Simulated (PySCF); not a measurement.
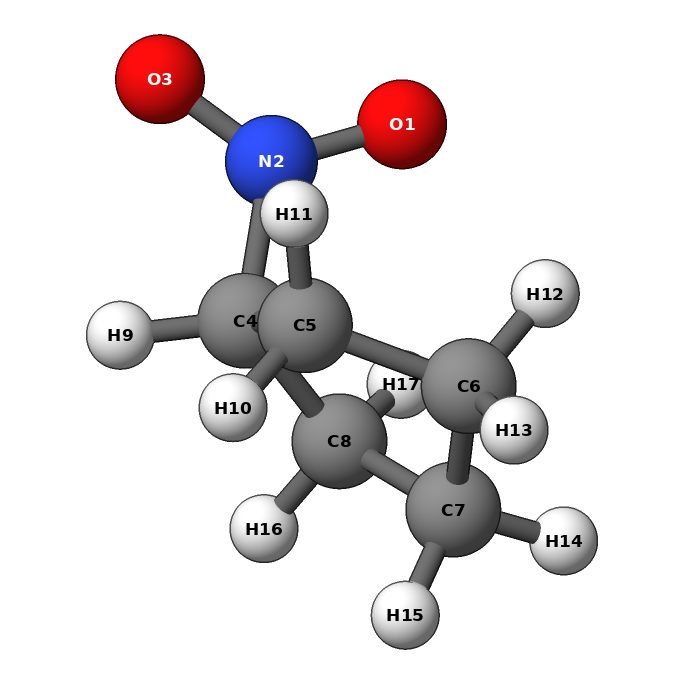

The computed structure is the end point of a PBE0-D3(BJ)/def2-SVP optimisation. No frequency run is at hand to confirm it as a minimum. Method: GIAO ωB97X-D/pcSseg-1 NMR shielding, non-relativistic, IEF-PCM chloroform (PySCF 2.14.0). Principal shieldings σ11 ≤ σ22 ≤ σ33, span Ω = σ33 − σ11, skew κ = 3(σiso − σ22)/Ω.

Give the shielding tensors of the O atoms.

```tsv
atom	σ11	σ22	σ33	σiso	Ω	κ
O1	−658.9	−417.7	192.9	−294.6	851.8	0.43
O3	−721.4	−418.7	138.9	−333.7	860.2	0.30
```

Shieldings and span in ppm.

Cost: the wB97X-D/pcSseg-1 NMR shielding run behind this (17 atoms in its input) took 29 s on one thread of AMD EPYC 7B13, with a peak memory of 1.2 GiB. The host was shared with other jobs.
